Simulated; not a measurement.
# TiTe2 monolayer (1T) under uniaxial strain along the armchair direction, normal to a, with the width clamped, part 2 of 2

Aim: how do the optical modes of TiTe2 monolayer (1T) shift and split under this strain?

DFT PBE, scalar-relativistic, plane waves, PAW; PAW set soft_1.

So far. Step 4 (Tight relaxation): The largest force component left is 0.038 meV/Å, within the tolerances set.

### Step 5. Zone-centre response at rest

Phonons follow from the second derivative of the energy, found here by linear response.

The modes at rest are the reference of the series.

The input, input.yaml:

```yaml
crystal:
  lattice:
    - [3.7539879042, 0.0, 0.0]
    - [-1.8769939521, 3.2510488906, 0.0]
    - [0.0, 0.0, 30.424]
  atoms:
    - { symbol: Ti, position: [0.0, 0.0, 0.328687878] }
    - { symbol: Te, position: [0.3333333333, 0.6666666667, 0.3859427272] }
    - { symbol: Te, position: [0.6666666667, 0.3333333333, 0.2714330288] }
  periodic: [true, true, false]
kpoints:
  mp_grid: { grid: [12, 12, 1] }
hamiltonian:
  xc: pbe
  pseudopotentials: { kind: paw, paw: { folder: soft_1 } }
scf:
  occupations: { method: methfessel_paxton, width: 0.2 }
output:
  eigenvalues: true
phonons:
  method: dfpt
```

Launch:

```sh
$ dft run input.yaml --threads 8 --pin off --max-ram 16384MiB --backend cpu --events-out ev --progress --plain --runs-dir out
```

Numbers of over 12 decimals in the logs are rounded to 6 here.

The program printed:

```text
Warning: crystal.symmetry: narrowed to the stabiliser of the run's FFT grids — unitary ops 12 → 6. A phonons.method: dfpt run fills in the rows of the dynamical matrix that it does not solve by its symmetry operations, which is exact only for operations that map its FFT grids onto themselves: filled in by any other, the frequencies could depend on the order in which like atoms are typed, or, by more than the grids' own error, on where the crystal sits among the grids' points. Excluded: 6 operations. The run can therefore solve more perturbations, solve them on more k-points, or both, and cost more. [rest of the remark cut]
[...]
Crystal: 3 atoms, lattice volume = 371.307 Å³
Basis set: ecut = 420 eV, 7313 PW (Γ), exchange–correlation on 54×54×432 points (8 copies of the dense FFT grid, shifted against one another)
Bands: 27, of which v1, the nominal top of the filled ones, is band 22 counted from 1 (21 counted from 0)
Symmetry: 12 space group operations
k-points: 43 of 144 (irreducible under 2 space group operations, time reversal used)
[...]
SCF iter   1: F=—  HF=-16462.154143 eV  |F-HF|=—  |Δ(HF+E_count)|=         —  Δρ=1.33e-2  dr2=1.44e0  ethr=3.10e-3  ⟨swp⟩=13.2  Hψ=7604  notcnv=0
[...]
SCF iter  11: F=-16461.850823 eV  HF=-16461.850823 eV  |F-HF|=1.89e-10  |Δ(HF+E_count)|=   1.56e-9  S|Δr|=    0.00e0  Δρ=3.38e-8  dr2=7.50e-12  ethr=1.00e-12  ⟨swp⟩=12.8  Hψ=9515  notcnv=0
SCF 1 converged in 11 iterations: F = -16461.850823 eV  dr2 = 7.50e-12
[...]
DFPT response loops at Γ: preconditioner auto → none (partly filled bands, converged f_vac=0.750); β = 0.50; Broyden in place of MSR1
SCF converged after 11 iterations
[...]
Free energy (F): -16461.850823 eV
[...]
Internal energy: -16461.854846 eV  (E = F + TS)
E sigma→0 (E₀):  -16461.851828 eV
Entropy (-TS):   0.004024 eV (1.341 meV/atom)
Fermi energy:    -4.838960 eV
[...]
--- Band table (eV; the first three rows and the last of 43) ---
  k-point 0: bands = [... 18 lower, -6.3069, -6.2712, -4.4164, -4.4164, -4.3395, -3.6978, -3.6978, -1.4832, ... 1 higher]
  k-point 1: bands = [... 18 lower, -6.2965, -5.9301, -4.8839, -4.6422, -4.3898, -3.6837, -3.5466, -1.9351, ... 1 higher]
  k-point 2: bands = [... 18 lower, -6.2842, -6.0315, -5.7260, -5.0130, -4.4855, -3.6123, -3.3992, -2.5336, ... 1 higher]
  k-point 42: bands = [... 18 lower, -7.4913, -7.1201, -7.0842, -6.4677, -3.9617, -3.7417, -3.4611, -2.8658, ... 1 higher]
--- Phonons (Γ-DFPT): 6 representative perturbations + reference, on 43 of 144 k-points (Σ response iterations 31) ---
  ASR residual: 1.144e-4 → 0.000e0 eV/Å²; symmetrization residual: 2.406e-5 eV/Å²
  The last average, over the group as it would stand without the narrowing to the FFT grids, took up to 3.220e-6 eV/Å² of the zone centre's force constants
  ASR residual per site (eV/Å²): 1.14e-4 4.08e-5 3.46e-5
  Γ frequencies (cm⁻¹): 0.00 0.00 0.00 92.21 92.21 134.03 155.11 155.11 261.80
  non-analytic LO–TO correction: not included (Born effective charges unavailable; polar crystals: no LO–TO splitting at Γ)
```

Elapsed: 21 s, on 8 threads of AMD EPYC 9B45 (Zen 5), shared host; peak memory 2 GiB.

Numbers from this step:

```
sum-rule residual before enforcement                    : 1.14e-4 eV/Å²
point group                                             : -3m
highest optical mode at the zone centre (no LO-TO term) : 261.8 cm⁻¹
lowest optical zone-centre mode                         : 92.21 cm⁻¹
```

Patterns of degenerate modes are one choice out of their space. The modes at Γ (shares of kinetic energy by element, %):

```tsv
mode	frequency (cm⁻¹)	symmetry	Ti %	Te %
1	0.0	acoustic	16	84
2	0.0	acoustic	16	84
3	0.0	acoustic	16	84
4	92.2	Eg	0	100
5	92.2	Eg	0	100
6	134.0	A1g	0	100
7	155.1	Eu	84	16
8	155.1	Eu	84	16
9	261.8	A2u	84	16
```

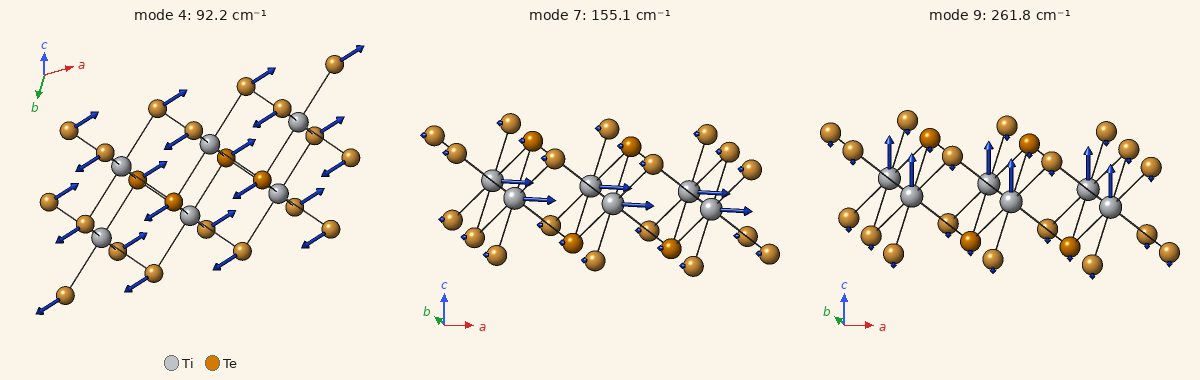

Displacement patterns of modes 4, 7 and 9 at Γ; arrows are exaggerated. 2×1×1 cells are drawn. Some periodic images of atoms are drawn too.

Before it was imposed, the acoustic sum rule was missed by 1.1e-4 eV/Å². Small misses are needed for a sound result but don't prove that mesh and cutoff are converged. The lowest optical mode is real, 92.2 cm⁻¹.

### Step 6. Relaxation of a member: uniaxial strain of +5 % along the armchair direction, normal to a, with the width clamped

The cell takes a uniaxial strain of +5 % along the armchair direction, normal to a, with the width clamped. The cell is held, and the atoms relax in it.

input.yaml, the sections that differ from step 5:

```yaml
crystal:
  lattice:
    - [3.7539879042, 0.0, 0.0]
    - [-1.8769939521, 3.4136013351, 0.0]
    - [0.0, 0.0, 30.424]
  atoms:
    - { symbol: Ti, position: [0.0, 0.0, 0.328687878] }
    - { symbol: Te, position: [0.3304466737, 0.6608933474, 0.3848623702] }
    - { symbol: Te, position: [0.6695533263, 0.3391066526, 0.2725133858] }
  periodic: [true, true, false]
output:
  forces: true
  stress: true
  eigenvalues: true
relax:
  adjacent_minimum: "off"
  f_tol: 0.001
  max_steps: 60
# kpoints, hamiltonian, scf: as in step 5
# phonons: removed
```

The program printed:

```text
[...]
--- Relaxed structure (4 steps of the walk, 3 accepted, 0 SCFs on fresh bases) ---
  F+E_penalty+E_count = -16461.81051410 eV   max|allowed force component| = 8.743e-5 eV/Å
  cell:  # Å, volume = 389.8719 Å³
    - [3.7539879042, 0.0, 0.0]
    - [-1.8769939521, 3.4136013351, 0.0]
    - [0.0, 0.0, 30.424]
  atoms:
    - { symbol: Ti, position: [0.0, 0.0, 0.328687878] }
    - { symbol: Te, position: [0.329827, 0.659655, 0.384589] }
    - { symbol: Te, position: [0.670173, 0.340345, 0.272787] }
[key lines of the parts left out:]
SCF converged after 5 iterations
Free energy (F): -16461.810514 eV
Fermi energy:    -4.924491 eV
P = ½ c Tr σ = -1.2496 N/m
```

The job ended after 5.7 s (8 threads; peak memory 1.2 GiB; 41 s of CPU time).

The steps of the relaxation:

```tsv
step	energy less that of the first step (eV)	largest force component (eV/Å)
1	0.0000	0.0640
2	0.0005	0.0931
3	-0.0006	0.0027
4	-0.0006	0.0001
```

Relaxation step 2 was tried and not accepted.

Forces are held to the 4 operations that the run works with; a distortion that breaks them can't arise in this run.

The relaxed structure:

```cif
data_structure
_symmetry_space_group_name_H-M 'P 1'
_symmetry_Int_Tables_number 1
_cell_length_a 3.7540
_cell_length_b 3.8956
_cell_length_c 30.4240
_cell_angle_alpha 90.000
_cell_angle_beta 90.000
_cell_angle_gamma 118.805
_cell_volume 389.87
loop_
_atom_site_label
_atom_site_type_symbol
_atom_site_fract_x
_atom_site_fract_y
_atom_site_fract_z
_atom_site_occupancy
Ti1 Ti 0.00000 0.00000 0.32869 1
Te2 Te 0.32983 0.65965 0.38459 1
Te3 Te 0.67017 0.34035 0.27279 1
```

This step gave:

| Quantity | Value |
| --- | --- |
| area per atom | 4.272 Å² |

The largest force component left is 0.087 meV/Å.

### Step 7. Zone-centre modes of the member: uniaxial strain of +5 % along the armchair direction, normal to a, with the width clamped

The zone-centre modes follow for uniaxial strain of +5 % along the armchair direction, normal to a, with the width clamped.

input.yaml, the sections that differ from step 6:

```yaml
crystal:
  lattice:
    - [3.7539879042, 0.0, 0.0]
    - [-1.8769939521, 3.4136013351, 0.0]
    - [0.0, 0.0, 30.424]
  atoms:
    - { symbol: Ti, position: [0.0, 0.0, 0.328687878] }
    - { symbol: Te, position: [0.3298273037, 0.6596546074, 0.3845892551] }
    - { symbol: Te, position: [0.6701726963, 0.3403453926, 0.2727865009] }
  periodic: [true, true, false]
output:
  eigenvalues: true
phonons:
  method: dfpt
# kpoints, hamiltonian, scf: as in step 6
# relax: removed
```

The program printed:

```text
[...]
Crystal: 3 atoms, lattice volume = 389.872 Å³
Basis set: ecut = 420 eV, 7657 PW (Γ), exchange–correlation on 54×54×432 points (8 copies of the dense FFT grid, shifted against one another)
Bands: 27, of which v1, the nominal top of the filled ones, is band 22 counted from 1 (21 counted from 0)
Symmetry: 4 space group operations
k-points: 43 of 144 (irreducible under 2 space group operations, time reversal used)
[...]
SCF iter  11: F=-16461.810514 eV  HF=-16461.810514 eV  |F-HF|=2.73e-10  |Δ(HF+E_count)|=   1.47e-9  S|Δr|=    0.00e0  Δρ=4.54e-8  dr2=9.96e-12  ethr=1.00e-12  ⟨swp⟩=14.5  Hψ=8855  notcnv=0
SCF 1 converged in 11 iterations: F = -16461.810514 eV  dr2 = 9.96e-12
[...]
SCF converged after 11 iterations
[...]
Free energy (F): -16461.810514 eV
[...]
Internal energy: -16461.812613 eV  (E = F + TS)
E sigma→0 (E₀):  -16461.811039 eV
Entropy (-TS):   0.002099 eV (0.700 meV/atom)
Fermi energy:    -4.924495 eV
[...]
--- Band table (eV; the first three rows and the last of 43) ---
  k-point 0: bands = [... 18 lower, -6.4307, -6.1040, -4.6750, -4.5134, -4.3580, -4.2423, -3.8468, -1.8183, ... 1 higher]
  k-point 1: bands = [... 18 lower, -6.4156, -5.9096, -5.2296, -4.7068, -4.5368, -3.9357, -3.7103, -2.2391, ... 1 higher]
  k-point 2: bands = [... 18 lower, -6.3837, -6.2901, -5.7322, -5.0277, -4.6479, -3.7521, -3.5689, -2.7847, ... 1 higher]
  k-point 42: bands = [... 18 lower, -7.4891, -7.1035, -7.0440, -6.4723, -4.1992, -3.9029, -3.6240, -3.0317, ... 1 higher]
[...]
ASR residual: 1.725e-4 → 0.000e0 eV/Å²; symmetrization residual: 3.516e-5 eV/Å²
[...]
ASR residual per site (eV/Å²): 1.73e-4 1.38e-4 1.36e-4
  Γ frequencies (cm⁻¹): 0.00 0.00 0.00 91.29 92.78 130.00 130.22 137.06 245.60
[...]
```

The job ended after 30 s (8 threads; peak memory 2.1 GiB).

Numbers from this step:

| Quantity | Value |
| --- | --- |
| sum-rule residual before enforcement | 1.73e-4 eV/Å² |
| point group | 2/m |
| highest optical mode at the zone centre (no LO-TO term) | 245.6 cm⁻¹ |
| lowest optical zone-centre mode | 91.29 cm⁻¹ |

Patterns of degenerate modes are one choice out of their space. The modes at Γ (shares of kinetic energy by element, %):

```tsv
mode	frequency (cm⁻¹)	symmetry	Ti %	Te %
1	0.0	acoustic	16	84
2	0.0	acoustic	16	84
3	0.0	acoustic	16	84
4	91.3	Ag	0	100
5	92.8	Bg	0	100
6	130.0	Ag	0	100
7	130.2	Au	84	16
8	137.1	Bu	84	16
9	245.6	Bu	84	16
```

The lowest optical mode is real, 91.3 cm⁻¹, and the highest lies at 245.6 cm⁻¹.

For the highest optical mode at the zone centre (no LO-TO term), step 5 gave 262 cm⁻¹; this run, with strain 5 %, gives 246 cm⁻¹ (-6 %).

### Step 8. A member of the series: uniaxial strain of -3 % along the armchair direction, normal to a, with the width clamped

The cell takes a uniaxial strain of -3 % along the armchair direction, normal to a, with the width clamped. The cell is held, and the atoms relax in it.

input.yaml, the sections that differ from step 7:

```yaml
crystal:
  lattice:
    - [3.7539879042, 0.0, 0.0]
    - [-1.8769939521, 3.1535174239, 0.0]
    - [0.0, 0.0, 30.424]
  atoms:
    - { symbol: Ti, position: [0.0, 0.0, 0.328687878] }
    - { symbol: Te, position: [0.3350486068, 0.6700972136, 0.3865000539] }
    - { symbol: Te, position: [0.6649513932, 0.3299027864, 0.2708757021] }
  periodic: [true, true, false]
output:
  forces: true
  stress: true
  eigenvalues: true
relax:
  adjacent_minimum: "off"
  f_tol: 0.001
  max_steps: 60
# kpoints, hamiltonian, scf: as in step 7
# phonons: removed
```

The program printed:

```text
[...]
Crystal: 3 atoms, lattice volume = 360.167 Å³
Basis set: ecut = 420 eV, 7041 PW (Γ), exchange–correlation on 54×50×432 points (8 copies of the dense FFT grid, shifted against one another)
Bands: 27, of which v1, the nominal top of the filled ones, is band 22 counted from 1 (21 counted from 0)
Symmetry: 4 space group operations
[...]
--- Relaxed structure (5 steps of the walk, 4 accepted, 0 SCFs on fresh bases) ---
  F+E_penalty+E_count = -16461.83499249 eV   max|allowed force component| = 5.254e-5 eV/Å
  cell:  # Å, volume = 360.1674 Å³
    - [3.7539879042, 0.0, 0.0]
    - [-1.8769939521, 3.1535174239, 0.0]
    - [0.0, 0.0, 30.424]
  atoms:
    - { symbol: Ti, position: [0.0, 0.0, 0.328687878] }
    - { symbol: Te, position: [0.335936, 0.671873, 0.386784] }
    - { symbol: Te, position: [0.664064, 0.328127, 0.270592] }
[key lines of the parts left out:]
SCF converged after 5 iterations
Free energy (F): -16461.834992 eV
Fermi energy:    -4.763090 eV
P = ½ c Tr σ = 0.8910 N/m
```

Elapsed: 6.5 s, on 8 threads; peak memory 1.1 GiB.

Step by step:

```tsv
step	energy less that of the first step (eV)	largest force component (eV/Å)
1	0.0000	0.0767
2	0.0007	0.1137
3	-0.0008	0.0032
4	-0.0008	0.0023
5	-0.0008	0.0001
```

Relaxation step 2 was tried and not accepted.

Forces are held to the 4 operations that the run works with; a distortion that breaks them can't arise in this run.

The atoms that moved most (Å):

```tsv
atom	dx	dy	dz	length
Te2	0.000	0.006	0.009	0.010
Te3	0.000	-0.006	-0.009	0.010
```

The relaxed structure:

```xyz
3
Lattice="3.7540 0.0000 0.0000 -1.8770 3.1535 0.0000 0.0000 0.0000 30.4240" Properties=species:S:1:pos:R:3
Ti    0.0000    0.0000   10.0000
Te    0.0000    2.1188   11.7675
Te    1.8770    1.0348    8.2325
```

Numbers from this step:

```
area per atom : 3.946 Å²
```

The largest force component left is 0.053 meV/Å.

### Step 9. Modes of this member: uniaxial strain of -3 % along the armchair direction, normal to a, with the width clamped

The zone-centre modes follow for uniaxial strain of -3 % along the armchair direction, normal to a, with the width clamped.

input.yaml, the sections that differ from step 8:

```yaml
crystal:
  lattice:
    - [3.7539879042, 0.0, 0.0]
    - [-1.8769939521, 3.1535174239, 0.0]
    - [0.0, 0.0, 30.424]
  atoms:
    - { symbol: Ti, position: [0.0, 0.0, 0.328687878] }
    - { symbol: Te, position: [0.3359362933, 0.6718725866, 0.3867835021] }
    - { symbol: Te, position: [0.6640637067, 0.3281274134, 0.2705922539] }
  periodic: [true, true, false]
output:
  eigenvalues: true
phonons:
  method: dfpt
# kpoints, hamiltonian, scf: as in step 8
# relax: removed
```

The program printed:

```text
[...]
Crystal: 3 atoms, lattice volume = 360.167 Å³
Basis set: ecut = 420 eV, 7041 PW (Γ), exchange–correlation on 54×54×432 points (8 copies of the dense FFT grid, shifted against one another)
Bands: 27, of which v1, the nominal top of the filled ones, is band 22 counted from 1 (21 counted from 0)
Symmetry: 4 space group operations
[...]
k-point 2: bands = [... 18 lower, -6.2128, -5.8882, -5.6575, -5.0001, -4.3823, -3.5257, -3.2918, -2.3732, ... 1 higher]
  k-point 42: bands = [... 18 lower, -7.5008, -7.1635, -7.0780, -6.4629, -3.8011, -3.6529, -3.3489, -2.7600, ... 1 higher]
[...]
ASR residual: 3.651e-5 → 0.000e0 eV/Å²; symmetrization residual: 1.669e-5 eV/Å²
[...]
ASR residual per site (eV/Å²): 2.29e-5 3.65e-5 3.17e-5
  Γ frequencies (cm⁻¹): 0.00 0.00 0.00 91.67 91.92 135.99 161.91 170.70 270.54
[...]
[key lines of the parts left out:]
SCF converged after 12 iterations
Free energy (F): -16461.834992 eV
Fermi energy:    -4.763085 eV
```

It took 25 s on 8 threads; peak memory 2 GiB.

Numbers from this step:

```yaml
sum_rule_residual_before_enforcement: 3.65e-5 eV/Å²
highest_optical_mode_at_the_zone_centre_no_lo_to_term: 270.5 cm⁻¹
lowest_optical_zone_centre_mode: 91.67 cm⁻¹
```

Patterns of degenerate modes are one choice out of their space. The modes at Γ (shares of kinetic energy by element, %):

```tsv
mode	frequency (cm⁻¹)	symmetry	Ti %	Te %
1	0.0	acoustic	16	84
2	0.0	acoustic	16	84
3	0.0	acoustic	16	84
4	91.7	Bg	0	100
5	91.9	Ag	0	100
6	136.0	Ag	0	100
7	161.9	Bu	84	16
8	170.7	Au	84	16
9	270.5	Bu	84	16
```

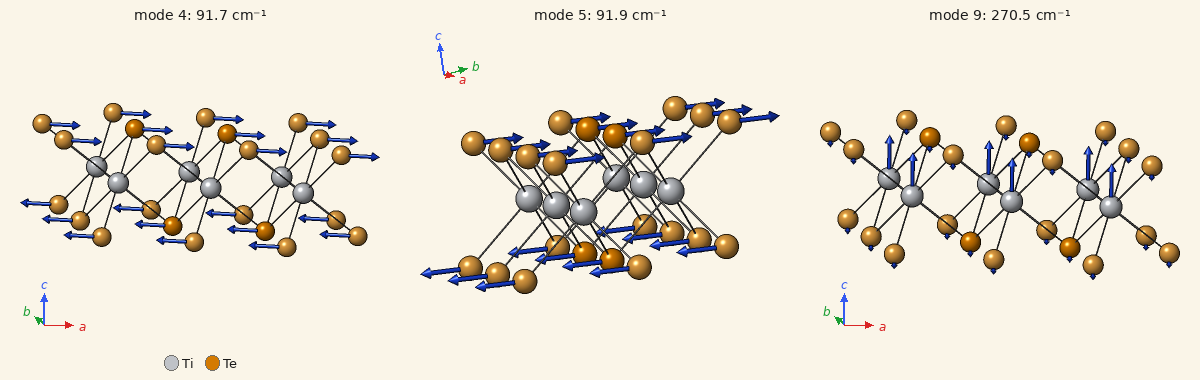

Displacement patterns of modes 4, 5 and 9 at Γ; arrows are exaggerated. 2×1×1 cells are drawn. Some periodic images of atoms are drawn too.

The lowest optical mode is real, 91.7 cm⁻¹, and the highest lies at 270.5 cm⁻¹.

For the highest optical mode at the zone centre (no LO-TO term), step 5 gave 262 cm⁻¹; this run, with strain -3 %, gives 271 cm⁻¹ (+3 %).

### Step 10. All members side by side

The members are set side by side, also those not shown above.

Energies are extrapolated to zero smearing, and E0 is that at rest; the cell is clamped and the atoms are relaxed; all runs use 12×12×1 k points and Methfessel-Paxton smearing of 0.2 eV. State of the crystal along the series:

```tsv
strain (%)	E - E0 (meV/atom)
-3	5.238
-2	2.318
-1	0.5801
0	0
1	0.5634
2	2.265
3	5.061
4	8.871
5	13.6
```

Optical modes are counted from below at rest and tracked from member to member by their patterns, and modes that stay within 0.3 cm⁻¹ of each other stand once; labels, where given, are those at rest, then, where named, those of the strained cell; the cell is clamped and the atoms are relaxed; all runs use 12×12×1 k points and Methfessel-Paxton smearing of 0.2 eV. Optical modes along the series:

```tsv
strain (%)	optical mode 1 Eg to Ag single part (cm⁻¹)	optical mode 2 Eg to Bg single part (cm⁻¹)	optical mode 3 A1g to Ag (cm⁻¹)	optical mode 4 Eu to Au single part (cm⁻¹)	optical mode 5 Eu to Bu single part (cm⁻¹)	optical mode 6 A2u to Bu (cm⁻¹)
-3	91.92	91.67	136	170.7	161.9	270.5
-2	92.06	91.87	135.3	165.9	160.6	267.7
-1	92.15	92.05	134.6	160.6	158.3	264.8
0	92.21	92.21	134	155.1	155.1	261.8
1	92.24	92.36	133.4	149.8	151.4	258.7
2	92.18	92.48	132.7	144.9	147.4	255.5
3	91.99	92.59	131.8	140.1	143.5	252.2
4	91.69	92.68	130.9	135.2	140	248.9
5	91.29	92.78	130	130.2	137.1	245.6
```

Value and slope at zero strain of a cubic (a lower polynomial where under five rows exist) through the rows within 2 % of rest. Slopes at rest:

```tsv
mode	frequency (cm⁻¹)	shift per percent of strain (cm⁻¹)
optical mode 1 Eg to Ag single part	92.2	0.05
optical mode 2 Eg to Bg single part	92.2	0.16
optical mode 3 A1g to Ag	134	-0.6
optical mode 4 Eu to Au single part	155.1	-5.41
optical mode 5 Eu to Bu single part	155.1	-3.48
optical mode 6 A2u to Bu	261.8	-3.05
```

### Step 11. What came out

```json
{
  "members": "9",
  "highest optical mode at the zone centre (no LO-TO term), at rest": "261.8 cm⁻¹",
  "optical mode 3 A1g to Ag, shift per percent": "-0.60 cm⁻¹",
  "optical mode 4 Eu to Au single part, shift per percent": "-5.41 cm⁻¹",
  "optical mode 5 Eu to Bu single part, shift per percent": "-3.48 cm⁻¹",
  "optical mode 6 A2u to Bu, shift per percent": "-3.05 cm⁻¹"
}
```

What this shows: The strain lowers the symmetry: the level at 155.1 cm⁻¹ splits, into 130.2 and 137.1 cm⁻¹ at +5 %. Within 2 % of rest optical mode 1 Eg to Ag single part bends away from a straight line, so a single slope holds only near rest. The fastest shift in the table of slopes is -5.4 cm⁻¹ for each percent (optical mode 4 Eu to Au single part). The width is clamped, so the contraction across the strain that a free sheet shows is left out. These are harmonic frequencies at zero temperature: anharmonic shifts, linewidths and thermal expansion are left out. Spin-orbit coupling is left out, which can matter for the heavy elements here. With no gap, or one that is small against the smearing, the frequencies hang on the k mesh and the smearing, most of all near Kohn anomalies. A semilocal functional can close a gap that the real compound would have, so the metallic treatment may be an artefact of the level. The starting cell was built on a prototype and not taken from a measurement. Only the zone centre was solved, so an instability at another wavevector cannot show here.

[Logs are printed without paths, hosts, clocks, repeated set-up lines and the standing remarks that a program may print on its own settings, such as how far it seeks lower states.]

[Hosts, paths, dates, database ids (printed as entryN), source tags and the programs' standing remarks are cut or masked in the printed files.]
